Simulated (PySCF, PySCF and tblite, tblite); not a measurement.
# C₇H₈FN: telling isomers apart by computed NMR

Aim: see whether computed shieldings tell isomers of C₇H₈FN apart.

Computed with tblite 0.8.0 (tight binding) and PySCF 2.14.0 (DFT, with response routines of our own); each step states its level. Atoms count from 0 throughout.

## 1. The molecule as given

17 atoms, charge 0, multiplicity 1; geometry from: MMFF94s geometry. This is the first candidate.

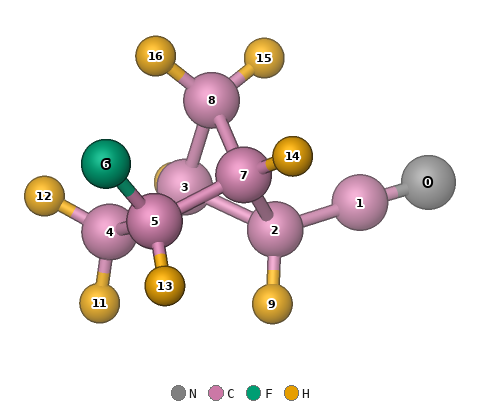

The starting geometry (nitrogen grey, carbon pink, fluorine teal, hydrogen amber), atoms numbered.

## 2. GFN2-xTB relaxation, isomer A, conformer 1

Job settings and geometry (Å):

```
{"job": {"xc": "GFN2-xTB", "basis": "xTB", "kind": "relax"}, "charge": 0, "multiplicity": 1}
N      3.530900     0.310500    -0.532300
C      2.429300     0.345400    -0.140100
C      1.086000     0.377300     0.383000
C      0.236000    -0.936100     0.327600
C     -1.098800    -0.552400     0.986300
C     -1.322700     0.784600     0.262300
F     -2.403500     0.719300    -0.543700
C     -0.054900     0.829400    -0.595700
C      0.039200    -0.627000    -1.176000
H      1.052200     0.892000     1.355700
H      0.700600    -1.887900     0.618000
H     -0.997500    -0.426500     2.062700
H     -1.896700    -1.272300     0.779800
H     -1.413900     1.634900     0.942100
H      0.097000     1.678200    -1.266100
H      0.876800    -0.832300    -1.829300
H     -0.867000    -1.025200    -1.644100
```

On the command line:

```sh
$ OMP_NUM_THREADS=1 python ens_run.py task.json out
```

This one command runs the whole study; its stages follow in the order run.

The program printed:

```text
step      E/eV     max force
  0    -725.58885    3.152
  1    -725.48758    9.685
  2    -725.73946    1.097
  3    -725.76777    0.744
  4    -725.79629    0.321
  5    -725.80462    0.183
  6    -725.80888    0.124
  7    -725.81096    0.126
  8    -725.81279    0.103
  9    -725.81422    0.082
 10    -725.81503    0.056
 11    -725.81545    0.050
 12    -725.81581    0.050
 13    -725.81621    0.047
 14    -725.81654    0.043
 15    -725.81675    0.034
 16    -725.81675    0.034
 17    -725.81682    0.029
 18    -725.81689    0.143
 19    -725.81694    0.105
 20    -725.81701    0.018
 21    -725.81704    0.014
 22    -725.81717    0.077
 23    -725.81724    0.073
 24    -725.81731    0.031
 25    -725.81737    0.026
 26    -725.81745    0.059
 27    -725.81753    0.067
 28    -725.81758    0.038
 29    -725.81763    0.020
 30    -725.81766    0.039
 31    -725.81769    0.033
 32    -725.81771    0.018
 33    -725.81771    0.006
 34    -725.81771    0.011
 35    -725.81772    0.012
 36    -725.81772    0.007
 37    -725.81772    0.004
 38    -725.81772    0.009
 39    -725.81773    0.010
 40    -725.81773    0.006
 41    -725.81773    0.002
```

The energy fell by 0.229 eV, and the atoms moved 0.05 Å (root mean square).

## 3. Shieldings, isomer A, conformer 1: WP04/pcSseg-1 in acetonitrile

Job settings and geometry (Å):

```
{"job": {"xc": "WP04", "basis": "pcSseg-1", "solvent": "acetonitrile", "kind": "nmr", "pop": true}, "charge": 0, "multiplicity": 1}
N      3.446386     0.303491    -0.526430
C      2.377538     0.340749    -0.121074
C      1.043223     0.386147     0.399416
C      0.273220    -0.956679     0.322918
C     -1.058193    -0.565879     0.965591
C     -1.283639     0.780902     0.244373
F     -2.430031     0.765042    -0.515517
C     -0.028697     0.814957    -0.630860
C      0.017599    -0.629002    -1.156588
H      1.046714     0.905452     1.361664
H      0.732809    -1.887648     0.639827
H     -0.996035    -0.456856     2.047336
H     -1.855043    -1.268204     0.725341
H     -1.380577     1.641359     0.914560
H      0.106419     1.676417    -1.277078
H      0.874369    -0.820806    -1.797216
H     -0.893059    -1.017411    -1.606174
```

The program printed:

```text
coarse grid: 14712 points
cycle   1  E = -435.4457691828  dE =  1.314e+00  |g| = 9.568e-01  |ddm| = 3.894e+00
cycle   2  E = -435.1479216615  dE =  2.978e-01  |g| = 1.563e+00  |ddm| = 2.014e+00
cycle   3  E = -435.5820535153  dE = -4.341e-01  |g| = 3.664e-01  |ddm| = 1.440e+00
cycle   4  E = -435.6110391247  dE = -2.899e-02  |g| = 8.955e-02  |ddm| = 2.889e-01
cycle   5  E = -435.6124330544  dE = -1.394e-03  |g| = 2.581e-02  |ddm| = 7.843e-02
cycle   6  E = -435.6125555268  dE = -1.225e-04  |g| = 8.155e-03  |ddm| = 2.530e-02
cycle   7  E = -435.6125682877  dE = -1.276e-05  |g| = 2.036e-03  |ddm| = 8.448e-03
cycle   8  E = -435.6125691994  dE = -9.116e-07  |g| = 3.718e-04  |ddm| = 1.941e-03
final grid: 144032 points
cycle   9  E = -435.7050166316  dE = -9.943e-05  |g| = 9.315e-03  |ddm| = 5.455e-02
cycle  10  E = -435.7049921613  dE =  2.447e-05  |g| = 1.448e-02  |ddm| = 2.006e-02
cycle  11  E = -435.7050363698  dE = -4.421e-05  |g| = 1.945e-03  |ddm| = 1.269e-02
cycle  12  E = -435.7050369144  dE = -5.445e-07  |g| = 9.989e-04  |ddm| = 2.004e-03
cycle  13  E = -435.7050371092  dE = -1.948e-07  |g| = 2.837e-04  |ddm| = 7.436e-04
cycle  14  E = -435.7050371243  dE = -1.518e-08  |g| = 6.586e-05  |ddm| = 2.106e-04
cycle  15  E = -435.7050371251  dE = -7.800e-10  |g| = 1.522e-05  |ddm| = 6.192e-05
converged SCF energy = -435.7050371251

GIAO shielding tensors (ppm)
atom      isotropic    diamagn.    paramagn.     s11        s22        s33       span
  0 N      -14.497     343.030    -357.526   -180.977   -166.796    304.283    485.261
  1 C       48.667     260.557    -211.890    -74.181    -69.768    289.951    364.131
  2 C      137.628     254.092    -116.464    131.570    138.693    142.621     11.051
  3 C      126.804     248.664    -121.860    111.208    128.009    141.196     29.989
  4 C      134.162     250.942    -116.780    121.249    134.386    146.851     25.602
  5 C       74.943     247.007    -172.063     37.127     57.270    130.433     93.306
  6 F      382.487     475.836     -93.349    357.818    370.709    418.934     61.116
  7 C      121.752     249.527    -127.776    101.986    125.384    137.884     35.898
  8 C      137.276     252.793    -115.517    122.584    144.492    144.752     22.168
  9 H       29.648      30.224      -0.576     23.510     29.766     35.667     12.157
 10 H       29.187      31.279      -2.092     24.824     27.010     35.727     10.903
 11 H       29.661      29.550       0.112     26.280     27.138     35.566      9.285
 12 H       29.989      29.537       0.452     26.636     27.487     35.844      9.208
 13 H       26.566      29.475      -2.909     22.779     27.457     29.460      6.681
 14 H       29.001      31.484      -2.482     24.892     27.264     34.848      9.956
 15 H       29.528      32.223      -2.696     25.475     29.273     33.835      8.360
 16 H       30.178      31.397      -1.219     25.351     28.709     36.473     11.121
```

Run time: 24 s. Hardware: 1 thread of Intel Xeon 6985P-C at 2.30GHz, shared host.

Key values: HOMO -10.02 eV, LUMO -1.61 eV; dipole 4.12 D.

## 4. Single-point energy, isomer A, conformer 1: PBE0/def2-SVP in acetonitrile

Changed since step 3:

```diff
@@ -1,2 +1,2 @@
-{"job": {"xc": "WP04", "basis": "pcSseg-1", "solvent": "acetonitrile", "kind": "nmr", "pop": true}, "charge": 0, "multiplicity": 1}
+{"job": {"xc": "PBE0", "basis": "def2-SVP", "solvent": "acetonitrile", "kind": "sp"}, "charge": 0, "multiplicity": 1}
 N      3.446386     0.303491    -0.526430
```

The program printed:

```text
coarse grid: 14712 points
cycle   1  E = -425.1888580079  dE =  1.461e+00  |g| = 5.879e-01  |ddm| = 4.881e+00
cycle   2  E = -425.0845381204  dE =  1.043e-01  |g| = 9.351e-01  |ddm| = 2.172e+00
cycle   3  E = -425.2530724288  dE = -1.685e-01  |g| = 1.618e-01  |ddm| = 1.389e+00
cycle   4  E = -425.2584695807  dE = -5.397e-03  |g| = 5.116e-02  |ddm| = 1.960e-01
cycle   5  E = -425.2589748361  dE = -5.053e-04  |g| = 1.079e-02  |ddm| = 5.809e-02
cycle   6  E = -425.2589982364  dE = -2.340e-05  |g| = 3.605e-03  |ddm| = 2.451e-02
cycle   7  E = -425.2590009292  dE = -2.693e-06  |g| = 6.789e-04  |ddm| = 7.583e-03
final grid: 144032 points
cycle   8  E = -425.3206979828  dE = -4.555e-05  |g| = 8.985e-03  |ddm| = 6.191e-02
cycle   9  E = -425.3206829193  dE =  1.506e-05  |g| = 1.242e-02  |ddm| = 3.950e-02
cycle  10  E = -425.3207174789  dE = -3.456e-05  |g| = 1.040e-03  |ddm| = 2.521e-02
cycle  11  E = -425.3207176547  dE = -1.758e-07  |g| = 4.733e-04  |ddm| = 1.936e-03
cycle  12  E = -425.3207176963  dE = -4.156e-08  |g| = 1.694e-04  |ddm| = 4.837e-04
cycle  13  E = -425.3207177023  dE = -6.024e-09  |g| = 4.020e-05  |ddm| = 1.908e-04
cycle  14  E = -425.3207177026  dE = -3.126e-10  |g| = 8.503e-06  |ddm| = 6.712e-05
converged SCF energy = -425.3207177026
```

It took 8.9 s on 1 thread of Intel Xeon 6985P-C at 2.30GHz, shared host.

Key values: HOMO -8.75 eV, LUMO 0.83 eV; dipole 3.96 D.

## 5. Couplings, isomer A, conformer 1: B3LYP/pcJ-1+6-31G*

Changed since step 4:

```diff
@@ -1,2 +1,2 @@
-{"job": {"xc": "PBE0", "basis": "def2-SVP", "solvent": "acetonitrile", "kind": "sp"}, "charge": 0, "multiplicity": 1}
+{"job": {"xc": "B3LYP", "basis": {"default": "6-31G*", "H": "pcJ-1", "F": "pcJ-1"}, "nuclei": ["H", "F", "P", "Si", "B"], "kind": "j"}, "charge": 0, "multiplicity": 1}
 N      3.446386     0.303491    -0.526430
```

The program printed:

```text
coarse grid: 14712 points
cycle   1  E = -426.0615993486  dE =  1.472e+00  |g| = 6.632e-01  |ddm| = 3.921e+00
cycle   2  E = -425.8600527301  dE =  2.015e-01  |g| = 1.207e+00  |ddm| = 1.746e+00
cycle   3  E = -426.1398879310  dE = -2.798e-01  |g| = 2.471e-01  |ddm| = 1.257e+00
cycle   4  E = -426.1526931868  dE = -1.281e-02  |g| = 7.252e-02  |ddm| = 2.543e-01
cycle   5  E = -426.1536961967  dE = -1.003e-03  |g| = 1.773e-02  |ddm| = 7.767e-02
cycle   6  E = -426.1537549895  dE = -5.879e-05  |g| = 5.885e-03  |ddm| = 2.068e-02
cycle   7  E = -426.1537616294  dE = -6.640e-06  |g| = 1.205e-03  |ddm| = 6.355e-03
final grid: 144032 points
cycle   8  E = -426.1034440657  dE = -8.267e-05  |g| = 8.768e-03  |ddm| = 3.485e-02
cycle   9  E = -426.1034220908  dE =  2.197e-05  |g| = 1.360e-02  |ddm| = 2.098e-02
cycle  10  E = -426.1034609748  dE = -3.888e-05  |g| = 1.849e-03  |ddm| = 1.355e-02
cycle  11  E = -426.1034615404  dE = -5.656e-07  |g| = 8.602e-04  |ddm| = 2.281e-03
cycle  12  E = -426.1034616907  dE = -1.503e-07  |g| = 2.260e-04  |ddm| = 7.757e-04
cycle  13  E = -426.1034617000  dE = -9.387e-09  |g| = 5.076e-05  |ddm| = 1.979e-04
cycle  14  E = -426.1034617005  dE = -4.773e-10  |g| = 1.129e-05  |ddm| = 5.826e-05
converged SCF energy = -426.1034617005

Indirect spin-spin couplings (Hz)
  i      j    bonds     total        FC       PSO       DSO        SD
  6 F    9 H    4     -2.871    -1.832     0.077    -1.173     0.057
  6 F   10 H    4      1.303     1.577     1.260    -1.468    -0.066
  6 F   11 H    3     13.228    13.572     1.203    -1.372    -0.174
  6 F   12 H    3     30.904    30.258     0.584     0.675    -0.612
  6 F   13 H    2     64.064    60.583     7.892    -0.765    -3.647
  6 F   14 H    3      1.661     0.294     1.611    -0.234    -0.010
  6 F   15 H    4      2.327     2.699     0.997    -1.210    -0.160
  6 F   16 H    4      2.161     1.749    -0.514     1.211    -0.285
  9 H   10 H    3     -0.296     0.032     0.849    -1.177         -
  9 H   11 H    4      0.294    -0.209    -1.043     1.546         -
  9 H   12 H    4     -0.297     0.199     1.172    -1.667         -
  9 H   13 H    4      0.349    -0.183    -1.080     1.611         -
  9 H   14 H    3     -0.253     0.061     0.820    -1.134         -
  9 H   15 H    4     -0.880    -0.212     1.433    -2.101         -
  9 H   16 H    4      7.112     7.762     1.574    -2.224         -
 10 H   11 H    3      1.621     1.758     0.365    -0.502         -
 10 H   12 H    3      1.500     1.658     0.367    -0.525         -
 10 H   14 H    4      5.830     6.513     1.651    -2.335         -
 10 H   15 H    3      3.423     3.491     0.314    -0.382         -
 10 H   16 H    3     -0.408    -0.014     0.850    -1.244         -
 11 H   12 H    2    -13.551   -13.241     1.662    -1.972         -
 11 H   13 H    3      8.069     7.853    -0.407     0.623         -
 11 H   14 H    4     -0.871    -0.285     1.337    -1.923         -
 11 H   15 H    4      2.136     2.735     1.436    -2.035         -
 11 H   16 H    4     -0.580    -0.026     1.205    -1.759         -
 12 H   13 H    3      1.139     1.772     1.281    -1.915         -
 12 H   16 H    4      0.199    -0.268    -1.133     1.601         -
 13 H   14 H    3      1.964     2.060     0.225    -0.320         -
 13 H   15 H    4      0.856     1.472     1.431    -2.047         -
 13 H   16 H    4     -1.018    -0.408     1.346    -1.956         -
 14 H   15 H    3      3.045     3.101     0.272    -0.328         -
 14 H   16 H    3     -0.404    -0.028     0.790    -1.166         -
 15 H   16 H    2     -9.116    -8.780     1.686    -2.023         -
```

Run time: 30 s. Hardware: 1 thread of Intel Xeon 6985P-C at 2.30GHz, shared host.

In short: HOMO -8.49 eV, LUMO 0.63 eV; dipole 2.95 D.

## 6. Averages, isomer A: properties at WP04/pcSseg-1 in acetonitrile

Job settings and geometry (Å):

```
{"job": {"study": "conf", "smiles": "N#C[C@@H]1[C@@H]2C[C@H]1[C@@H](F)C2", "search": {"seed": 5464, "n_embed": 45, "ff_keep": 10, "window": 2.5, "nmax": 2, "temps": [250, 298.15, 350], "t_ref": 298.15, "order": 0.001}, "level": {"nmr": {"xc": "WP04", "basis": "pcSseg-1", "solvent": "acetonitrile"}, "sp": {"xc": "PBE0", "basis": "def2-SVP", "solvent": "acetonitrile"}, "j": {"xc": "B3LYP", "basis": {"default": "6-31G*", "H": "pcJ-1", "F": "pcJ-1"}, "nuclei": ["H", "F", "P", "Si", "B"]}}, "kind": "conf"}, "charge": 0, "multiplicity": 1}
N      3.446386     0.303491    -0.526430
C      2.377538     0.340749    -0.121074
C      1.043223     0.386147     0.399416
C      0.273220    -0.956679     0.322918
C     -1.058193    -0.565879     0.965591
C     -1.283639     0.780902     0.244373
F     -2.430031     0.765042    -0.515517
C     -0.028697     0.814957    -0.630860
C      0.017599    -0.629002    -1.156588
H      1.046714     0.905452     1.361664
H      0.732809    -1.887648     0.639827
H     -0.996035    -0.456856     2.047336
H     -1.855043    -1.268204     0.725341
H     -1.380577     1.641359     0.914560
H      0.106419     1.676417    -1.277078
H      0.874369    -0.820806    -1.797216
H     -0.893059    -1.017411    -1.606174
```

The program printed:

```text
conformer  sym    E(xTB)   E(DFT)   G(298.15 K)  weight  dipole/D
    1     C1      0.000    0.000    0.000   1.0000    3.956

mean shielding (ppm) by class
class atoms           250 K   298.15 K      350 K
  0 N  0            -14.497    -14.497    -14.497
  1 C  1             48.667     48.667     48.667
  2 C  2            137.628    137.628    137.628
  3 C  3            126.804    126.804    126.804
  4 C  4            134.162    134.162    134.162
  5 C  5             74.943     74.943     74.943
  6 F  6            382.487    382.487    382.487
  7 C  7            121.751    121.751    121.751
  8 C  8            137.276    137.276    137.276
  9 H  9             29.648     29.648     29.648
 10 H  10            29.187     29.187     29.187
 11 H  11            29.661     29.661     29.661
 12 H  12            29.989     29.989     29.989
 13 H  13            26.566     26.566     26.566
 14 H  14            29.001     29.001     29.001
 15 H  15            29.528     29.528     29.528
 16 H  16            30.178     30.178     30.178
```

The search (ETKDG and KDG, MMFF94s, GFN2-xTB) embedded 45 structures, kept 1 distinct ones after the force field and 1 after xTB; 1 was carried on (window 2.5 kcal/mol at the search's own energies). Energies: PBE0/def2-SVP in acetonitrile with D3(BJ).

The conformers at 298 K:

| no. | group | mirror pair | ΔE xTB | ΔE DFT | ΔG | weight (%) | μ (D) | A, B, C (GHz) |
| --- | --- | --- | --- | --- | --- | --- | --- | --- |
| 1 | C1 | no | 0.00 | 0.00 | 0.00 | 100.0 | 3.96 | 4.29, 1.12, 1.07 |

Energies in kcal/mol. ΔG holds xTB vibrations and rotation, symmetry numbers and mirror pairs.

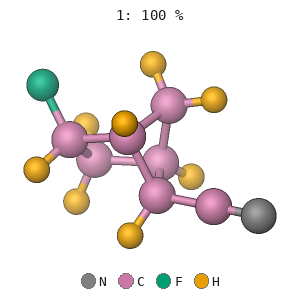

The one conformer.

Shifts against references run at the same level (1H TMS 31.98, 13C TMS 175.9 ppm of shielding), by class of atoms, at 298 K:

| atoms | environment | average |
| --- | --- | --- |
| C1 | nitrile carbon | 127.3 |
| C5 | sp3 CH bonded to F | 101.0 |
| C7 | sp3 CH in a ring | 54.2 |
| C3 | sp3 CH in a ring | 49.1 |
| C4 | sp3 CH2 in a ring | 41.8 |
| C8 | sp3 CH2 in a ring | 38.7 |
| C2 | sp3 CH α to a nitrile | 38.3 |
| H13 | hydrogen on an sp3 CH bonded to F | 5.41 |
| H14 | hydrogen on an sp3 CH in a ring | 2.98 |
| H10 | hydrogen on an sp3 CH in a ring | 2.79 |
| H15 | hydrogen on an sp3 CH2 in a ring | 2.45 |
| H9 | hydrogen on an sp3 CH α to a nitrile | 2.33 |
| H11 | hydrogen on an sp3 CH2 in a ring | 2.32 |
| H12 | hydrogen on an sp3 CH2 in a ring | 1.99 |
| H16 | hydrogen on an sp3 CH2 in a ring | 1.80 |
| N0 | nitrile nitrogen | -14.5 (σ) |
| F6 | fluorine on an sp3 carbon | 382.5 (σ) |

Couplings (Hz, B3LYP/pcJ-1+6-31G*; one pair named for each class, the eight largest averages at most for each number of bonds), from conformers that hold 100 % of the weight:

| pair | bonds | average |
| --- | --- | --- |
| F6–H13 | 2 | 64.1 |
| H11–H12 | 2 | -13.6 |
| H15–H16 | 2 | -9.1 |
| F6–H12 | 3 | 30.9 |
| F6–H11 | 3 | 13.2 |
| H11–H13 | 3 | 8.1 |
| H10–H15 | 3 | 3.4 |
| H14–H15 | 3 | 3.0 |
| H13–H14 | 3 | 2.0 |
| F6–H14 | 3 | 1.7 |
| H10–H11 | 3 | 1.6 |
| H9–H16 | 4 | 7.1 |
| H10–H14 | 4 | 5.8 |
| F6–H9 | 4 | -2.9 |
| F6–H15 | 4 | 2.3 |
| F6–H16 | 4 | 2.2 |
| H11–H15 | 4 | 2.1 |
| F6–H10 | 4 | 1.3 |
| H13–H16 | 4 | -1.0 |

Effective distances for nuclear Overhauser effects, ⟨r⁻⁶⟩^(−1/6) as a mean over all pairs of two classes, so longer than the nearest pair where a class holds remote atoms (Å): H11···H12 1.77; H15···H16 1.79; H11···H13 2.42; H12···H16 2.53; H9···H11 2.55; H9···H13 2.58; H10···H11 2.65; H13···H14 2.65.

## 7. GFN2-xTB relaxation, isomer B, conformer 1

Job settings and geometry (Å):

```
{"job": {"xc": "GFN2-xTB", "basis": "xTB", "kind": "relax"}, "charge": 0, "multiplicity": 1}
N     -2.014000     2.386900     0.982100
C     -1.114800     1.874600     0.480600
C      0.071500     1.261900    -0.102200
C      0.800800     0.153600     0.706300
C     -0.212100    -0.963400     1.029000
C     -0.898700    -1.041200    -0.345700
F     -2.190900    -0.673000    -0.258700
C     -0.112000     0.049700    -1.076900
C      1.370600    -0.264100    -0.687400
H      0.728500     2.045300    -0.490500
H      1.510000     0.441100     1.483300
H     -0.905200    -0.696700     1.827900
H      0.289800    -1.897000     1.287000
H     -0.819700    -2.028300    -0.811600
H     -0.343300     0.250100    -2.127500
H      2.124200     0.403800    -1.103500
H      1.708200    -1.291100    -0.802100
```

The program printed:

```text
step      E/eV     max force
  0    -725.48429    2.039
  1    -725.61821    1.478
  2    -725.60636    4.128
  3    -725.69397    0.486
  4    -725.71136    0.478
  5    -725.72514    0.406
  6    -725.72979    0.197
  7    -725.73401    0.190
  8    -725.73760    0.240
  9    -725.74095    0.175
 10    -725.74302    0.119
 11    -725.74464    0.146
 12    -725.74655    0.165
 13    -725.74889    0.138
 14    -725.75096    0.122
 15    -725.75241    0.110
 16    -725.75358    0.096
 17    -725.75478    0.104
 18    -725.75597    0.105
 19    -725.75710    0.089
 20    -725.75820    0.121
 21    -725.75929    0.114
 22    -725.76017    0.064
 23    -725.76070    0.050
 24    -725.76101    0.037
 25    -725.76101    0.037
 26    -725.76114    0.061
 27    -725.76125    0.174
 28    -725.76146    0.032
 29    -725.76153    0.039
 30    -725.76171    0.039
 31    -725.76178    0.023
 32    -725.76185    0.024
 33    -725.76191    0.026
 34    -725.76197    0.022
 35    -725.76203    0.016
 36    -725.76208    0.017
 37    -725.76212    0.020
 38    -725.76215    0.016
 39    -725.76218    0.015
 40    -725.76221    0.011
 41    -725.76223    0.010
 42    -725.76224    0.008
 43    -725.76225    0.009
 44    -725.76226    0.009
 45    -725.76227    0.009
 46    -725.76228    0.008
 47    -725.76229    0.008
 48    -725.76230    0.008
 49    -725.76231    0.007
 50    -725.76232    0.005
 51    -725.76232    0.005
 52    -725.76232    0.004
 53    -725.76233    0.004
 54    -725.76233    0.003
```

Gain 0.278 eV; displacement 0.09 Å root mean square.

(Part 1 of 4 ends here.)
